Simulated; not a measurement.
## Single-point calculation of YbPb3

The run: single-point calculation of YbPb3 (Pm-3m, 4 atoms in the cell). Method and program: DFT PBEsol, scalar-relativistic, plane waves, PAW, no spin polarisation.

The structure was built on a prototype by a generator; it need not be a known phase. Figures and captions count atoms from 1; the log counts them from 0 in places.

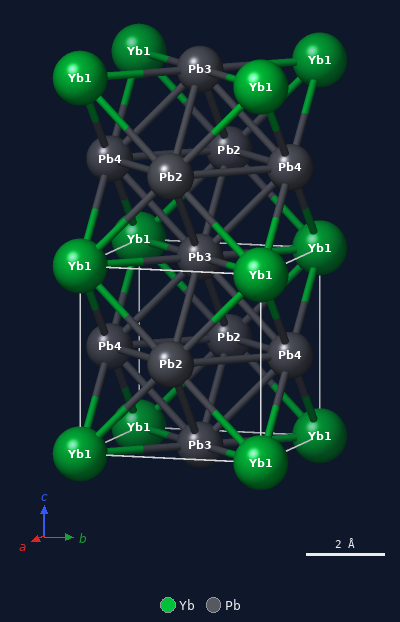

**Figure 1.** The input geometry (ball-and-stick view of the cell of the calculation, repeated 1 × 1 × 2, seen slightly off an axis; atoms are numbered from 1 in the order of the input). An atom can appear more than once, as a periodic image.

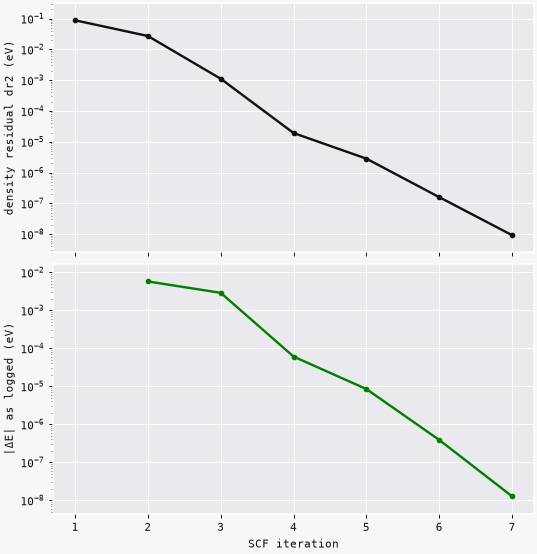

**Figure 2.** Convergence of the self-consistent field: density residual dr2 and size of the energy change against the SCF iteration. The residual falls at every step.

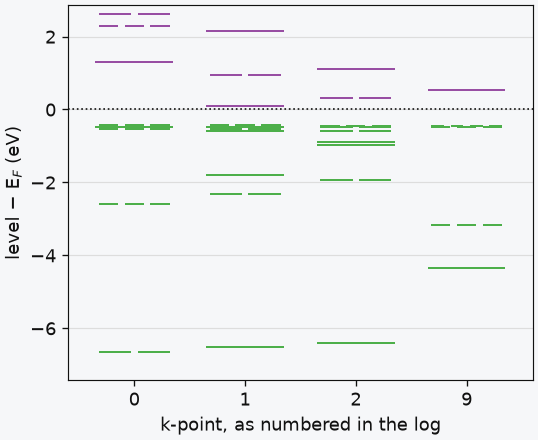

**Figure 3.** Kohn–Sham levels near the Fermi level (dotted) at the few k-points that the log prints; levels within 0.02 eV of each other stand side by side. The system is metallic on the full mesh.

The input that produced these results follows, with the program's output.

The input:
```yaml
crystal:
  lattice:
    - [4.87514281, 0.0, 0.0]
    - [0.0, 4.87514281, 0.0]
    - [0.0, 0.0, 4.87514281]
  atoms:
    - { symbol: Yb, position: [0.0, 0.0, 0.0] }
    - { symbol: Pb, position: [0.0, 0.5, 0.5] }
    - { symbol: Pb, position: [0.5, 0.5, 0.0] }
    - { symbol: Pb, position: [0.5, 0.0, 0.5] }
basis:
  ecutwfc: 420
kpoints:
  mp_grid: { grid: [4, 4, 4] }
hamiltonian:
  xc: pbesol
scf:
  occupations: { method: gaussian, width: 0.1 }
output:
  forces: true
  stress: true
  eigenvalues: true
```

Launched with:
```bash
dft run input.yaml --threads 8 --pin off --max-ram 14336MiB --backend cpu --events-out ev --progress --plain --runs-dir out
```

What the program printed:
```
Engine: dft, aarch64-unknown-linux-gnu
Pseudopotentials: kind: paw
Pseudopotential: Yb, paw, valence charge 24, recommended cutoff 420 eV (normal), Yb.paw
Pseudopotential: Pb, paw, valence charge 14, recommended cutoff 420 eV (normal), Pb.paw
Functional definition: PBEsol
  exchange = pbesol_x
  correlation = pbesol_c
Crystal: 4 atoms, lattice volume = 115.868 Å³
Basis set: ecut = 420 eV, 2301 PW (Γ), exchange–correlation on 72×72×72 points (8 copies of the dense FFT grid, shifted against one another)
Bands: 40, of which v1, the nominal top of the filled ones, is band 33 counted from 1 (32 counted from 0)
Symmetry: 48 space group operations
Space group: Pm-3m (ITA 221), of the structure as read, at distance tolerance 4.9e-5 Å
k-points: 10 of 64
Non-local potential: Yb, projectors of the file, l = 0: 3, l = 1: 2, l = 2: 2, l = 3: 3
Non-local potential: Pb, projectors of the file, l = 0: 2, l = 1: 2, l = 2: 2, l = 3: 2
PAW form: soft (Blöchl's): semilocal exchange-correlation on the pseudo side does not see the compensation charge
PAW frozen core: Yb, regenerated for the run's functional, and the local potential with it (the file was generated under x = pbe(κ = 0.804, μ = 0.2195149727645171), c = pbe(β = 0.06672455060314922))
PAW frozen core: Pb, regenerated for the run's functional, and the local potential with it (the file was generated under x = pbe(κ = 0.804, μ = 0.2195149727645171), c = pbe(β = 0.06672455060314922))
PAW one-centre angular grid: Yb, 590 points (default); XC on 64 Gauss nodes
PAW one-centre angular grid: Pb, 590 points (default); XC on 64 Gauss nodes
Initial density: superposition of atomic densities (neutral atoms: chi_scale 0, normalization atom), corrected by the library's trained network
Initial wavefunctions: pseudopotential atomic-orbital guess
Functional: x = pbesol(κ = 0.804, μ = 0.12345679012345678), c = pbesol(β = 0.046)
SCF iter   1: F=—  HF=-48942.680851 eV  |F-HF|=—  |Δ(HF+E_count)|=         —  Δρ=7.75e-3  dr2=8.80e-2  ethr=1.77e-3  ⟨swp⟩=7.2  Hψ=1727  notcnv=0
preconditioner: auto → Resta (q_TF=auto, 2.484 Å⁻¹)  ε∞=5.0  [insulator: Δε(μ)=0.127 eV  Ē_g=13.842 eV  σ=0.100 eV  W_gap=0.54  n_scr=26 (ndim 8)  ℏωp=27.6 eV  f_vac=0.000  D(μ)=2.97/eV (n_scr^D=18)  ε∞_Penn≈5.0]
SCF iter   2: F=—  HF=-48942.675093 eV  |F-HF|=—  |Δ(HF+E_count)|=   5.76e-3  Δρ=4.11e-3  dr2=2.72e-2  ethr=1.33e-4  ⟨swp⟩=2.0  Hψ=566  notcnv=0  defer=1
SCF iter   3: F=—  HF=-48942.672199 eV  |F-HF|=—  |Δ(HF+E_count)|=   2.89e-3  Δρ=8.49e-4  dr2=1.11e-3  ethr=4.12e-5  ⟨swp⟩=1.4  Hψ=434  notcnv=0  defer=1
SCF iter   4: F=—  HF=-48942.672138 eV  |F-HF|=—  |Δ(HF+E_count)|=   6.07e-5  Δρ=1.40e-4  dr2=1.92e-5  ethr=1.68e-6  ⟨swp⟩=2.2  Hψ=668  notcnv=0
automatic band count: iteration 4 solves 39 bands in place of 40: the levels show a gap, and the empty bands left out lie too high to hold charge; the band table lists the bands solved (type scf.n_extra_bands for more)
SCF iter   5: F=—  HF=-48942.672146 eV  |F-HF|=—  |Δ(HF+E_count)|=   8.47e-6  Δρ=5.07e-5  dr2=2.83e-6  ethr=2.91e-8  ⟨swp⟩=2.0  Hψ=708  notcnv=0
SCF iter   6: F=—  HF=-48942.672146 eV  |F-HF|=—  |Δ(HF+E_count)|=   3.88e-7  Δρ=1.11e-5  dr2=1.59e-7  ethr=4.29e-9  ⟨swp⟩=2.1  Hψ=671  notcnv=0
SCF iter   7: F=-48942.672146 eV  HF=-48942.672146 eV  |F-HF|=3.30e-9  |Δ(HF+E_count)|=   1.27e-8  Δρ=2.46e-6  dr2=9.27e-9  ethr=1.52e-10  ⟨swp⟩=8.3  Hψ=1996  notcnv=0
SCF 1 converged in 7 iterations: F = -48942.672146 eV  dr2 = 9.27e-9
  greatest PAW one-centre occupation: 0.996 electrons in one spin orbital (limit 2), on the Yb atom at site 0 (counted from 0), in its partial waves of l = 0
SCF converged after 7 iterations
Free energy (F): -48942.672146 eV
Harris-Foulkes:  -48942.672146 eV  (|F-HF|=3.30e-9)
Internal energy: -48942.658085 eV  (E = F + TS)
E sigma→0 (E₀):  -48942.665115 eV
Entropy (-TS):   -0.014061 eV (-3.515 meV/atom)
Fermi energy:    11.887269 eV
--- Per-component energies (eV) ---
  E_band       = -38.264610
  E_kinetic    = 1226.099199
  E_local      = -9283.638079  (includes V_loc(G=0)·N_el)
  E_nonlocal   = 1608.939939
  E_hartree    = 3954.476500
  E_xc         = -819.608833
  E_vxc        = -602.010037  (∫ρ·V_xc dr)
  E_paw        = -38006.742628  (= ΣΔE_a)
  E_vpaw       = -896.610752  (= ΣTr[D̂ρ^β])
  E_aug_tail   = 0.000135  (compensation charges beyond the density's cutoff)
  E_ewald      = -7623.499862
  E_core_change = 1.315544  (= ΣΔE_core)
  E_smearing   = -0.014061  (= −TS)
  E_closure    = 0.000000  (closes the sum)
  Σ components = -48942.672146   (vs F -48942.672146, Δ=0.00e0)
--- Forces (eV/Å), atoms counted from 1 ---
  atom   1  Yb    -0.00000000    -0.00000000    -0.00000000
  atom   2  Pb     0.00000000     0.00000000    -0.00000000
  atom   3  Pb     0.00000000    -0.00000000    -0.00000000
  atom   4  Pb    -0.00000000    -0.00000000     0.00000000
  max |Σ_I F_I| component: 4.23e-29 eV/Å
--- Stress (GPa, compression-positive) ---
       -1.341971       0.000000       0.000000
        0.000000      -1.341971       0.000000
        0.000000       0.000000      -1.341971
  P = ⅓ Tr σ = -1.3420 GPa (-13.420 kbar)
--- Band table (eV; the first three rows and the last of 10) ---
  k-point 0: bands = ["-39.7709", "-12.1372", "-12.1372", "-12.1372", "-5.0962", "-5.0962", "-5.0962", "-5.0803", "-4.9304", "-4.9304", "-4.8276", "-4.8276", "-4.8276", "-4.7658", "-4.7658", "-4.6411", "-4.6202", "-4.6202", "-4.6202", "0.6123", "5.2439", "5.2439", "9.3011", "9.3011", "9.3011", "11.3467", "11.3467", "11.3467", "11.4154", "11.4682", "11.4682", "11.4682", "13.1873", "14.1753", "14.1753", "14.1753", "14.5039", "14.5039", "14.8055"]
  k-point 1: bands = ["-39.7708", "-12.1453", "-12.1380", "-12.1380", "-5.0863", "-5.0367", "-5.0336", "-5.0336", "-4.9214", "-4.8911", "-4.8376", "-4.8247", "-4.8247", "-4.8003", "-4.7651", "-4.6918", "-4.6918", "-4.6740", "-4.6201", "1.0115", "4.1070", "5.3582", "9.5775", "9.5775", "10.0777", "11.3084", "11.3412", "11.3412", "11.4149", "11.4531", "11.4559", "11.4559", "11.9904", "12.8461", "12.8461", "14.0391", "14.8442", "14.9096", "15.3002"]
  k-point 2: bands = ["-39.7708", "-12.1534", "-12.1388", "-12.1388", "-5.0756", "-4.9719", "-4.9074", "-4.8994", "-4.8994", "-4.8613", "-4.8596", "-4.8596", "-4.8484", "-4.8298", "-4.7974", "-4.7974", "-4.7676", "-4.7258", "-4.6201", "1.8355", "2.7484", "5.4873", "9.9472", "9.9472", "10.9249", "10.9940", "11.2903", "11.2903", "11.3980", "11.4143", "11.4310", "11.4310", "11.4476", "12.2141", "12.2141", "12.9937", "14.8851", "15.1334", "15.1334"]
  k-point 9: bands = ["-39.7707", "-12.1462", "-12.1462", "-12.1462", "-4.9977", "-4.9977", "-4.9977", "-4.9835", "-4.9505", "-4.9505", "-4.9505", "-4.8044", "-4.8044", "-4.8044", "-4.7869", "-4.7869", "-4.6457", "-4.6457", "-4.6457", "3.6889", "3.6889", "3.6889", "7.5405", "8.7290", "8.7290", "8.7290", "11.4030", "11.4030", "11.4030", "11.4245", "11.4245", "11.4245", "11.4392", "12.4183", "15.9134", "15.9134", "16.2380", "16.2380", "16.2380"]
```

Summary:

- outcome: converged
- space group (tolerance 0.01 Å): Pm-3m (221)
- electrons treated: 66
- free energy: −48942.6721 eV
- Fermi energy: 11.887 eV
- gap on the k-point mesh: none (metallic)
- pressure: −1.34 GPa
- largest force (length of the vector): under 0.001 eV/Å
- hardware: 8 threads of Arm Neoverse N1, 24 GiB of memory available, shared host
- wall time: 1.3 s (CPU time 6.6 s)
- peak memory: 0.53 GiB

Notes:

Spin–orbit coupling is left out, which matters for Pb.
